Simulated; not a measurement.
# Geometry relaxation, with input and output: Ga47HfO72 (part 1 of 3)

Ga47HfO72 (defect cell, 120 atoms in the cell), computed with DFT, PBEsol, PAW, plane waves.

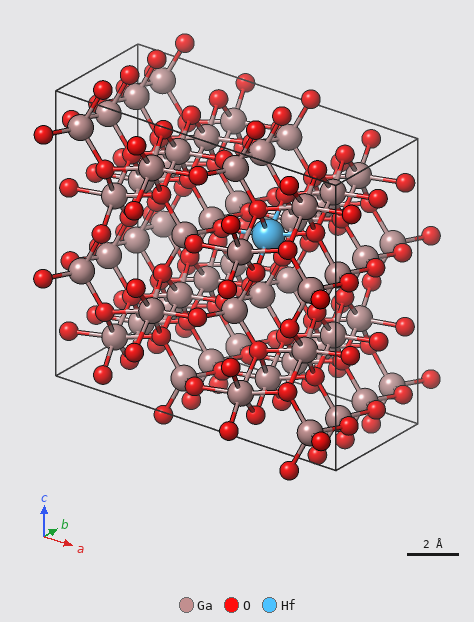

**Figure 1.** The structure as given in the input (ball-and-stick view of the cell of the calculation, seen slightly off an axis; bonded neighbours outside the cell are drawn too).

Input
```yaml
crystal:
  lattice:
    - [12.277475, 0.000000, 0.000875]
    - [0.000000, 9.141769, 0.000000]
    - [-2.757181, 0.000000, 11.289146]
  atoms:
    - { symbol: Ga, position: [0.409124, 0.164544, 0.100830] }
    - { symbol: Ga, position: [0.411331, 0.167186, 0.603587] }
    - { symbol: Ga, position: [0.408904, 0.500679, 0.102193] }
    - { symbol: Ga, position: [0.411049, 0.499742, 0.601842] }
    - { symbol: Ga, position: [0.408687, 0.834881, 0.101893] }
    - { symbol: Ga, position: [0.406508, 0.836644, 0.601535] }
    - { symbol: Ga, position: [0.160848, 0.168389, 0.162138] }
    - { symbol: Ga, position: [0.159896, 0.168851, 0.656859] }
    - { symbol: Ga, position: [0.158270, 0.502211, 0.157306] }
    - { symbol: Ga, position: [0.158247, 0.500347, 0.657293] }
    - { symbol: Ga, position: [0.160220, 0.836808, 0.159096] }
    - { symbol: Ga, position: [0.157706, 0.833316, 0.658488] }
    - { symbol: Ga, position: [0.090566, 0.003294, 0.397393] }
    - { symbol: Ga, position: [0.088549, 0.997606, 0.901017] }
    - { symbol: Ga, position: [0.091894, 0.328570, 0.398150] }
    - { symbol: Ga, position: [0.089581, 0.332647, 0.895347] }
    - { symbol: Ga, position: [0.092963, 0.663115, 0.398210] }
    - { symbol: Ga, position: [0.091222, 0.667712, 0.900222] }
    - { symbol: Ga, position: [0.909015, 0.997400, 0.102533] }
    - { symbol: Ga, position: [0.911264, 0.998365, 0.603330] }
    - { symbol: Ga, position: [0.912264, 0.332288, 0.099353] }
    - { symbol: Ga, position: [0.910504, 0.331651, 0.602513] }
    - { symbol: Ga, position: [0.908839, 0.666038, 0.103640] }
    - { symbol: Ga, position: [0.909941, 0.669525, 0.603714] }
    - { symbol: Ga, position: [0.659627, 0.000264, 0.158138] }
    - { symbol: Ga, position: [0.658201, 0.001373, 0.653455] }
    - { symbol: Ga, position: [0.660326, 0.334229, 0.155382] }
    - { symbol: Ga, position: [0.658036, 0.667214, 0.158350] }
    - { symbol: Ga, position: [0.656465, 0.662664, 0.658263] }
    - { symbol: Ga, position: [0.343079, 0.996826, 0.343254] }
    - { symbol: Ga, position: [0.341807, 0.999901, 0.843207] }
    - { symbol: Ga, position: [0.345203, 0.333061, 0.343874] }
    - { symbol: Ga, position: [0.339840, 0.330534, 0.846165] }
    - { symbol: Ga, position: [0.343632, 0.668097, 0.343669] }
    - { symbol: Ga, position: [0.343760, 0.665978, 0.841717] }
    - { symbol: Ga, position: [0.589247, 0.164758, 0.397959] }
    - { symbol: Ga, position: [0.592110, 0.167743, 0.897012] }
    - { symbol: Ga, position: [0.589423, 0.499757, 0.397549] }
    - { symbol: Ga, position: [0.590267, 0.498435, 0.898139] }
    - { symbol: Ga, position: [0.588508, 0.832380, 0.394935] }
    - { symbol: Ga, position: [0.587938, 0.833039, 0.895750] }
    - { symbol: Ga, position: [0.840034, 0.167479, 0.342022] }
    - { symbol: Ga, position: [0.839874, 0.168347, 0.845065] }
    - { symbol: Ga, position: [0.844784, 0.499779, 0.342110] }
    - { symbol: Ga, position: [0.843853, 0.499213, 0.842873] }
    - { symbol: Ga, position: [0.840485, 0.835376, 0.342851] }
    - { symbol: Ga, position: [0.836697, 0.835341, 0.843753] }
    - { symbol: O, position: [0.332751, 0.164857, 0.443702] }
    - { symbol: O, position: [0.334111, 0.170635, 0.946714] }
    - { symbol: O, position: [0.332996, 0.496189, 0.446790] }
    - { symbol: O, position: [0.337108, 0.500785, 0.944485] }
    - { symbol: O, position: [0.335157, 0.831322, 0.446698] }
    - { symbol: O, position: [0.335876, 0.836754, 0.945442] }
    - { symbol: O, position: [0.327377, 0.167645, 0.219942] }
    - { symbol: O, position: [0.328610, 0.164917, 0.717458] }
    - { symbol: O, position: [0.325152, 0.498428, 0.219113] }
    - { symbol: O, position: [0.328618, 0.500633, 0.716764] }
    - { symbol: O, position: [0.328359, 0.834614, 0.217943] }
    - { symbol: O, position: [0.328392, 0.830212, 0.716368] }
    - { symbol: O, position: [0.002970, 0.166047, 0.376698] }
    - { symbol: O, position: [0.006986, 0.167661, 0.873444] }
    - { symbol: O, position: [0.006459, 0.499100, 0.372532] }
    - { symbol: O, position: [0.003600, 0.500899, 0.873050] }
    - { symbol: O, position: [0.003598, 0.830314, 0.369658] }
    - { symbol: O, position: [0.005056, 0.831178, 0.874876] }
    - { symbol: O, position: [0.166948, 0.002448, 0.057964] }
    - { symbol: O, position: [0.162732, 0.999286, 0.551878] }
    - { symbol: O, position: [0.165517, 0.333318, 0.055687] }
    - { symbol: O, position: [0.164615, 0.333100, 0.556302] }
    - { symbol: O, position: [0.165179, 0.666750, 0.056082] }
    - { symbol: O, position: [0.163858, 0.667854, 0.554586] }
    - { symbol: O, position: [0.835339, 0.997389, 0.444268] }
    - { symbol: O, position: [0.833291, 0.000091, 0.944207] }
    - { symbol: O, position: [0.833905, 0.333579, 0.445437] }
    - { symbol: O, position: [0.835770, 0.335585, 0.945053] }
    - { symbol: O, position: [0.834238, 0.671032, 0.443355] }
    - { symbol: O, position: [0.837958, 0.663704, 0.946377] }
    - { symbol: O, position: [0.174454, 0.000848, 0.280931] }
    - { symbol: O, position: [0.174699, 0.003610, 0.781612] }
    - { symbol: O, position: [0.173766, 0.332518, 0.282431] }
    - { symbol: O, position: [0.173530, 0.334522, 0.779579] }
    - { symbol: O, position: [0.173921, 0.669676, 0.282801] }
    - { symbol: O, position: [0.173094, 0.667949, 0.781361] }
    - { symbol: O, position: [0.826583, 0.002426, 0.217874] }
    - { symbol: O, position: [0.829031, 0.997125, 0.717274] }
    - { symbol: O, position: [0.827119, 0.334871, 0.217465] }
    - { symbol: O, position: [0.829349, 0.333479, 0.722763], spin: 0.143 }
    - { symbol: O, position: [0.827059, 0.666603, 0.218524] }
    - { symbol: O, position: [0.825444, 0.663818, 0.716699] }
    - { symbol: O, position: [0.495589, 0.998264, 0.128126] }
    - { symbol: O, position: [0.493384, 0.999568, 0.627853] }
    - { symbol: O, position: [0.496093, 0.334796, 0.127306] }
    - { symbol: O, position: [0.495727, 0.333097, 0.627890], spin: 0.143 }
    - { symbol: O, position: [0.495762, 0.667805, 0.128273] }
    - { symbol: O, position: [0.494982, 0.669180, 0.628400] }
    - { symbol: O, position: [0.503572, 0.006438, 0.371456] }
    - { symbol: O, position: [0.507429, 0.002743, 0.870822] }
    - { symbol: O, position: [0.505590, 0.333045, 0.374800] }
    - { symbol: O, position: [0.504652, 0.330497, 0.872649] }
    - { symbol: O, position: [0.502566, 0.663152, 0.373573] }
    - { symbol: O, position: [0.504483, 0.667148, 0.874983] }
    - { symbol: O, position: [0.665253, 0.165616, 0.056215] }
    - { symbol: O, position: [0.665393, 0.166482, 0.555524], spin: 0.143 }
    - { symbol: O, position: [0.661966, 0.496029, 0.049951] }
    - { symbol: O, position: [0.664026, 0.499549, 0.556078], spin: 0.143 }
    - { symbol: O, position: [0.665868, 0.835930, 0.054526] }
    - { symbol: O, position: [0.661146, 0.833552, 0.550465] }
    - { symbol: O, position: [0.675148, 0.166402, 0.286114] }
    - { symbol: O, position: [0.672235, 0.171844, 0.779550], spin: 0.143 }
    - { symbol: O, position: [0.674470, 0.498380, 0.282414] }
    - { symbol: O, position: [0.673081, 0.496850, 0.778556], spin: 0.143 }
    - { symbol: O, position: [0.673160, 0.833278, 0.280617] }
    - { symbol: O, position: [0.674189, 0.831142, 0.782254] }
    - { symbol: O, position: [0.996976, 0.168283, 0.128089] }
    - { symbol: O, position: [0.997607, 0.167964, 0.631239] }
    - { symbol: O, position: [0.997330, 0.499833, 0.130221] }
    - { symbol: O, position: [0.994496, 0.501791, 0.627347] }
    - { symbol: O, position: [0.995801, 0.833073, 0.128338] }
    - { symbol: O, position: [0.994080, 0.831709, 0.626041] }
    - { symbol: Hf, position: [0.661697, 0.333400, 0.658424], spin: 0.143 }
  symmetry: { detect: false }
kpoints:
  mp_grid: { grid: [1, 1, 1], shift: [0.25, 0.25, 0.25] }
hamiltonian:
  xc: pbesol
magnetization:
  spin_polarized: true
scf:
  occupations: { method: fermi_dirac, width: 0.01 }
relax:
  f_tol: 0.03
  max_steps: 80
  escape_saddle: false
  adjacent_minimum: "off"
output:
  forces: true
  eigenvalues: true
  populations: true
```

Launched with:
```bash
dft run in.yaml --threads 11 --pin off --max-ram 161500MiB --runs-dir r --events-out ev --progress --plain --backend cuda --devices 0, --max-vram 75GiB
```

Output
```
Pseudopotentials: kind: paw
Functional definition: PBEsol
  exchange = pbesol_x
  correlation = pbesol_c
Crystal: 120 atoms, lattice volume = 1267.091 Å³
Basis set: ecut = 420 eV, 24771 PW (Γ), exchange–correlation on 180×128×160 points (8 copies of the dense FFT grid, shifted against one another)
Bands: 656, of which v1, the nominal top of the filled ones, is band 535 counted from 1 (534 counted from 0)
Symmetry: 1 space group operations
k-points: 1
Non-local potential: Ga, projectors of the file, l = 0: 2, l = 1: 2, l = 2: 3, l = 3: 1
Non-local potential: O, projectors of the file, l = 0: 2, l = 1: 2, l = 2: 1
Non-local potential: Hf, projectors of the file, l = 0: 3, l = 1: 2, l = 2: 2, l = 3: 3
PAW form: soft (Blöchl's): semilocal exchange-correlation on the pseudo side does not see the compensation charge
PAW frozen core: Ga, regenerated for the run's functional, and the local potential with it (the file was generated under x = pbe(κ = 0.804, μ = 0.2195149727645171), c = pbe(β = 0.06672455060314922))
PAW frozen core: O, regenerated for the run's functional, and the local potential with it (the file was generated under x = pbe(κ = 0.804, μ = 0.2195149727645171), c = pbe(β = 0.06672455060314922))
PAW frozen core: Hf, regenerated for the run's functional, and the local potential with it (the file was generated under x = pbe(κ = 0.804, μ = 0.2195149727645171), c = pbe(β = 0.06672455060314922))
PAW one-centre angular grid: Ga, 590 points (default); XC on 64 Gauss nodes
PAW one-centre angular grid: O, 110 points (default); XC on 64 Gauss nodes
PAW one-centre angular grid: Hf, 590 points (default); XC on 64 Gauss nodes
Initial density: superposition of atomic densities (chi_scale 0.1, normalization cell, long waves kept (reshape's long-wave potential 0.62 eV rms))
Starting moments: Σ|m| = 1.001 μB on 7 of 120 sites
Initial wavefunctions: pseudopotential atomic-orbital guess
Functional: x = pbesol(κ = 0.804, μ = 0.12345679012345678), c = pbesol(β = 0.046)
SCF iter   1: F=—  HF=-231996.394650 eV  |F-HF|=—  |Δ(HF+E_count)|=         —  Δρ=6.13e-2 (↑6.07e-2 ↓6.13e-2)  dr2=3.43e2  dr2_m=8.64e-2  M=0.415 μB ∫|m|=0.528 μB  β_m=0.30  ethr=3.10e-3  ⟨swp⟩=6.0  Hψ=5529  notcnv=0
preconditioner: auto → Kerker (q_TF=auto, 2.652 Å⁻¹)  [metal: Δε(μ)=0.014 eV  Ē_g=18.459 eV  σ=0.010 eV  W_gap=0.33  n_scr=394 (ndim 8)  ℏωp=34.0 eV  f_vac=0.000  D(μ)=52.55/eV (n_scr^D=442)]
spin=Collinear: Kerker preconditioning applied to the charge; magnetization (m = ρ↑ − ρ↓) channel mixes plain (no charge-response kernel on spin).
SCF iter   2: F=—  HF=-231974.837097 eV  |F-HF|=—  |Δ(HF+E_count)|=    2.16e1  Δρ=3.77e-2 (↑3.77e-2 ↓3.73e-2)  dr2=5.71e1  dr2_m=1.85e-1  M=0.921 μB ∫|m|=0.973 μB  β_m=0.30  ethr=3.10e-3  ⟨swp⟩=3.0  Hψ=3405  notcnv=0  defer=230
preconditioner: auto → Resta (q_TF=auto, 2.652 Å⁻¹)  ε∞=4.5  [insulator: Δε(μ)=0.064 eV  Ē_g=18.142 eV  σ=0.010 eV  W_gap=0.92  n_scr=394 (ndim 8)  ℏωp=34.0 eV  f_vac=0.000  D(μ)=7.61/eV (n_scr^D=22)  ε∞_Penn≈4.5]
spin=Collinear: Resta preconditioning applied to the charge; magnetization (m = ρ↑ − ρ↓) channel mixes plain (no charge-response kernel on spin).
SCF iter   3: F=—  HF=-231964.059300 eV  |F-HF|=—  |Δ(HF+E_count)|=    1.08e1  Δρ=2.12e-2 (↑2.12e-2 ↓2.07e-2)  dr2=2.80e1  dr2_m=1.09e-1  M=1.000 μB ∫|m|=1.048 μB  β_m=0.30  ethr=3.10e-3  ⟨swp⟩=2.0  Hψ=2444  notcnv=0  defer=230
SCF iter   4: F=—  HF=-231958.705264 eV  |F-HF|=—  |Δ(HF+E_count)|=    5.35e0  Δρ=8.91e-3 (↑8.91e-3 ↓8.80e-3)  dr2=7.18e0  dr2_m=6.33e-2  M=0.726 μB ∫|m|=0.780 μB  β_m=0.30  ethr=2.62e-3  ⟨swp⟩=2.0  Hψ=2592  notcnv=0  defer=230
SCF iter   5: F=—  HF=-231957.839524 eV  |F-HF|=—  |Δ(HF+E_count)|=   8.66e-1  Δρ=4.32e-3 (↑4.32e-3 ↓3.84e-3)  dr2=2.21e0  dr2_m=3.99e-2  M=0.487 μB ∫|m|=0.539 μB  β_m=0.30  ethr=6.71e-4  ⟨swp⟩=2.5  Hψ=2384  notcnv=0  defer=230
SCF iter   6: F=—  HF=-231957.694451 eV  |F-HF|=—  |Δ(HF+E_count)|=   1.45e-1  Δρ=3.66e-3 (↑3.66e-3 ↓3.26e-3)  dr2=7.56e-1  dr2_m=2.20e-2  M=0.361 μB ∫|m|=0.408 μB  β_m=0.30  ethr=2.07e-4  ⟨swp⟩=2.5  Hψ=2593  notcnv=0  defer=230
SCF iter   7: F=—  HF=-231957.627712 eV  |F-HF|=—  |Δ(HF+E_count)|=   6.67e-2  Δρ=1.51e-3 (↑1.29e-3 ↓1.51e-3)  dr2=6.77e-2  dr2_m=1.18e-2  M=0.281 μB ∫|m|=0.323 μB  β_m=0.30  ethr=7.07e-5  ⟨swp⟩=3.0  Hψ=3682  notcnv=0  defer=234
SCF iter   8: F=—  HF=-231957.619311 eV  |F-HF|=—  |Δ(HF+E_count)|=   8.40e-3  Δρ=1.02e-3 (↑7.53e-4 ↓1.02e-3)  dr2=1.25e-2  dr2_m=6.26e-3  M=0.244 μB ∫|m|=0.280 μB  β_m=0.30  ethr=6.33e-6  ⟨swp⟩=4.0  Hψ=2166  notcnv=0  defer=234
Mixer restart at iter 8: flushing history
spin-set hold released at iteration 8 (site moments contracting): the magnetisation degrees of freedom join the quasi-Newton model from the next iteration; the mixer history was flushed
SCF iter   9: F=—  HF=-231957.625483 eV  |F-HF|=—  |Δ(HF+E_count)|=   6.17e-3  Δρ=7.46e-4 (↑5.62e-4 ↓7.46e-4)  dr2=7.08e-3  dr2_m=3.33e-3  M=0.219 μB ∫|m|=0.250 μB  β_m=0.65  ethr=1.17e-6  ⟨swp⟩=2.0  Hψ=2390  notcnv=0  defer=234
SCF iter  10: F=—  HF=-231957.631334 eV  |F-HF|=—  |Δ(HF+E_count)|=   5.85e-3  Δρ=1.22e-4 (↑1.22e-4 ↓1.03e-4)  dr2=4.08e-4  dr2_m=4.14e-5  M=0.118 μB ∫|m|=0.133 μB  β_m=0.62  ethr=6.63e-7  ⟨swp⟩=3.5  Hψ=2161  notcnv=0  defer=234
SCF iter  11: F=—  HF=-231957.631257 eV  |F-HF|=—  |Δ(HF+E_count)|=   7.63e-5  Δρ=6.03e-5 (↑6.03e-5 ↓5.73e-5)  dr2=9.48e-5  dr2_m=2.47e-5  M=0.097 μB ∫|m|=0.109 μB  β_m=0.72  ethr=3.82e-8  ⟨swp⟩=3.0  Hψ=2279  notcnv=0  defer=234
SCF iter  12: F=—  HF=-231957.631291 eV  |F-HF|=—  |Δ(HF+E_count)|=   3.35e-5  Δρ=4.17e-5 (↑4.17e-5 ↓2.94e-5)  dr2=2.27e-5  dr2_m=9.98e-6  M=0.067 μB ∫|m|=0.075 μB  β_m=0.86  ethr=2.10e-9  ⟨swp⟩=12.0  Hψ=6575  notcnv=0
SCF iter  13: F=—  HF=-231957.631312 eV  |F-HF|=—  |Δ(HF+E_count)|=   2.08e-5  Δρ=2.72e-5 (↑1.89e-5 ↓2.72e-5)  dr2=1.04e-5  dr2_m=3.37e-6  M=0.040 μB ∫|m|=0.045 μB  β_m=0.80  ethr=2.10e-9  ⟨swp⟩=5.0  Hψ=4153  notcnv=0
SCF iter  14: F=—  HF=-231957.631315 eV  |F-HF|=—  |Δ(HF+E_count)|=   3.66e-6  Δρ=1.16e-5 (↑9.29e-6 ↓1.16e-5)  dr2=7.48e-7  dr2_m=1.05e-6  M=0.023 μB ∫|m|=0.026 μB  β_m=0.90  ethr=9.70e-10  ⟨swp⟩=4.0  Hψ=4138  notcnv=0
SCF iter  15: F=—  HF=-231957.631318 eV  |F-HF|=—  |Δ(HF+E_count)|=   2.26e-6  Δρ=7.96e-6 (↑7.96e-6 ↓5.51e-6)  dr2=8.09e-7  dr2_m=3.11e-7  M=0.012 μB ∫|m|=0.014 μB  β_m=0.91  ethr=7.00e-11  ⟨swp⟩=3.0  Hψ=2404  notcnv=0
SCF iter  16: F=-231957.631318 eV  HF=-231957.631318 eV  |F-HF|=4.34e-8  |Δ(HF+E_count)|=   5.31e-7  Δρ=2.55e-6 (↑2.09e-6 ↓2.55e-6)  dr2=1.01e-7  dr2_m=3.56e-8  M=0.004 μB ∫|m|=0.005 μB  ethr=7.00e-11  ⟨swp⟩=4.0  Hψ=2928  notcnv=0
WARN: the starting moments were not kept: the SCF closed with an absolute magnetisation of 4.7e-3 μB, where they sum to 1.001 μB in size (7 sites). That is at most 0.1 of that sum. Measured as dr2_m measures the in/out step, that magnetisation stands 1.6e-7 eV from none, at or under the dr2_threshold of 2.3e-5 eV: it is no larger than a step whose dr2_m would equal this threshold. The system may h
SCF 1 converged in 16 iterations: F = -231957.631318 eV  dr2 = 1.01e-7
  greatest PAW one-centre occupation: 0.999 electrons in one spin orbital (limit 2), on the Hf atom at site 119 (counted from 0), in its partial waves of l = 0
relax step   1: F+E_penalty+E_count = -231957.63131807 eV  Δ(F+E_penalty+E_count) = +0.000e0 eV  max|allowed force component| = 1.852e0 eV/Å  Δτ_max = 0.0000 Å  (16 SCF iters, dr2 threshold 2.25e-5 eV, accepted)
Initial density: handed on by an earlier stage of this run
Starting moments: Σ|m| = 1.001 μB on 7 of 120 sites; this step starts from the density that it was given
Initial wavefunctions: those handed on with the density
iter 1 solved again at ethr=5.65e-5 eV; its pass at ethr=3.10e-3 eV (dr2=6.04e-1 eV) is discarded
SCF iter   1: F=—  HF=-231959.279740 eV  |F-HF|=—  |Δ(HF+E_count)|=         —  Δρ=5.57e-3 (↑5.55e-3 ↓5.57e-3)  dr2=6.06e-1  dr2_m=2.50e-3  M=0.020 μB ∫|m|=0.037 μB  β_m=0.30  ethr=5.65e-5  ⟨swp⟩=2.0  Hψ=3604  notcnv=0  defer=234
preconditioner: auto → Kerker (q_TF=auto, 2.652 Å⁻¹)  [metal: Δε(μ)=0.001 eV  Ē_g=17.640 eV  σ=0.010 eV  W_gap=0.02  n_scr=394 (ndim 8)  ℏωp=34.1 eV  f_vac=0.010  D(μ)=49.98/eV (n_scr^D=398)]
spin=Collinear: Kerker preconditioning applied to the charge; magnetization (m = ρ↑ − ρ↓) channel mixes plain (no charge-response kernel on spin).
the starting moments were not kept: the SCF closed with an absolute magnetisation of 6.6e-4 μB, where they sum to 1.001 μB in size (7 sites). That is at most 0.1 of that sum. Measured as dr2_m measures the in/out step, that magnetisation stands 2.9e-9 eV from none, at or under the dr2_threshold of 1.0e-4 eV: it is no larger than a step whose dr2_m would equal this threshold.
relax step   2: F+E_penalty+E_count = -231959.10144340 eV  Δ(F+E_penalty+E_count) = -1.470e0 eV  max|allowed force component| = 8.813e-1 eV/Å  Δτ_max = 0.1024 Å  (10 SCF iters, dr2 threshold 1.00e-4 eV, accepted)
preconditioner: auto → Kerker (q_TF=auto, 2.652 Å⁻¹)  [metal: Δε(μ)=0.000 eV  Ē_g=17.637 eV  σ=0.010 eV  W_gap=0.00  n_scr=394 (ndim 8)  ℏωp=34.1 eV  f_vac=0.010  D(μ)=50.00/eV (n_scr^D=398)]
spin=Collinear: Kerker preconditioning applied to the charge; magnetization (m = ρ↑ − ρ↓) channel mixes plain (no charge-response kernel on spin).
the starting moments were not kept: the SCF closed with an absolute magnetisation of 7.1e-6 μB, where they sum to 1.001 μB in size (7 sites). That is at most 0.1 of that sum. Measured as dr2_m measures the in/out step, that magnetisation stands 5.7e-12 eV from none, at or under the dr2_threshold of 4.9e-5 eV: it is no larger than a step whose dr2_m would equal this threshold.
```

The PBEsol relaxation behind this (120 atoms in its input) took 32 s on one NVIDIA H100 GPU, with 11 threads of AMD EPYC 7R13. The host was shared with other jobs. The program was a development build.
